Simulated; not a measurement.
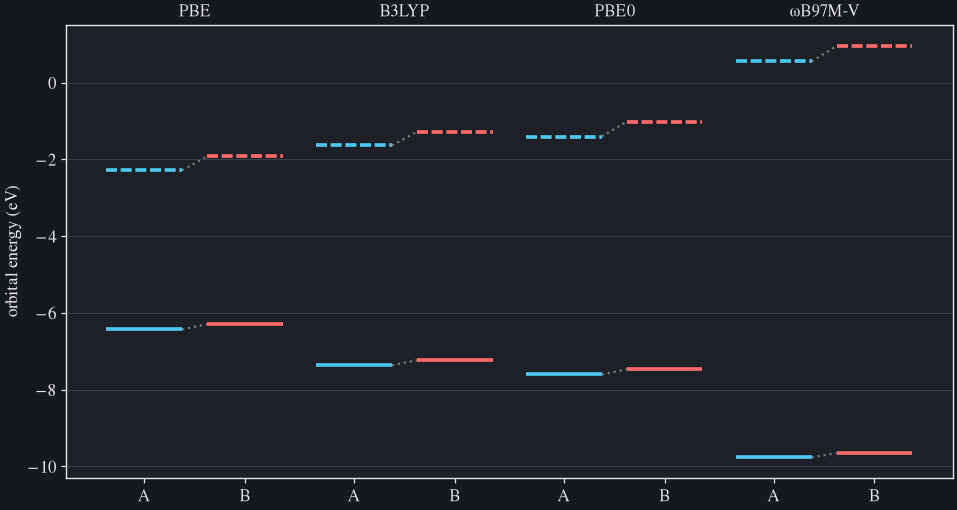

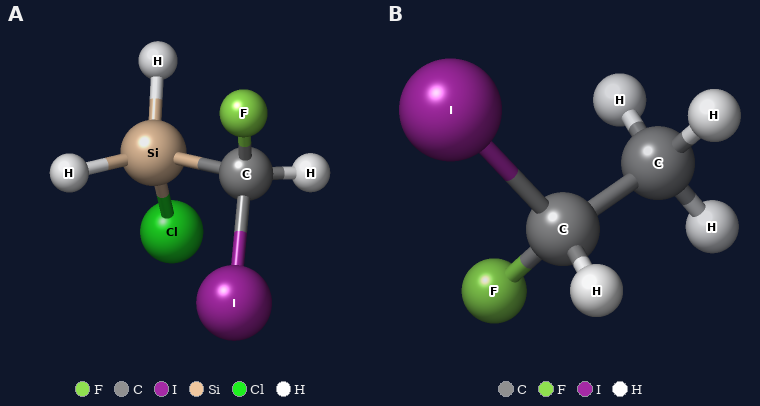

One change: A, CH₃ClFISi (SMILES F[C@@H](I)[SiH2]Cl), becomes B, C₂H₄FI (SMILES C[C@H](F)I). SiH₂Cl (bound through Si) on C is replaced by CH₃. HOMO (solid) and LUMO (dashed) computed in def2-TZVPP at PBE0-D4/def2-TZVP geometries, both minima by their frequencies, gas phase. Empty levels above zero depend strongly on the basis.

What does the change do to HOMO and LUMO?

PBE: the HOMO rises by 0.14 eV, the LUMO rises by 0.36 eV, and the separation goes from 4.15 to 4.37 eV. B3LYP: the HOMO rises by 0.14 eV, the LUMO rises by 0.36 eV, and the separation goes from 5.73 to 5.95 eV. PBE0: the HOMO rises by 0.14 eV, the LUMO rises by 0.39 eV, and the separation goes from 6.20 to 6.45 eV. ωB97M-V: the HOMO rises by 0.11 eV, the LUMO rises by 0.41 eV, and the separation goes from 10.31 to 10.60 eV.

Do the functionals agree on the effect?

They agree on the direction for both levels; the HOMO shift lies between 0.11 and 0.14 eV and the LUMO shift between 0.36 and 0.41 eV, while the separations themselves differ by up to 6.2 eV between functionals.

Note: core potentials past krypton; spin-orbit coupling is left out, and with I it can shift these values; one conformer of each flexible molecule.
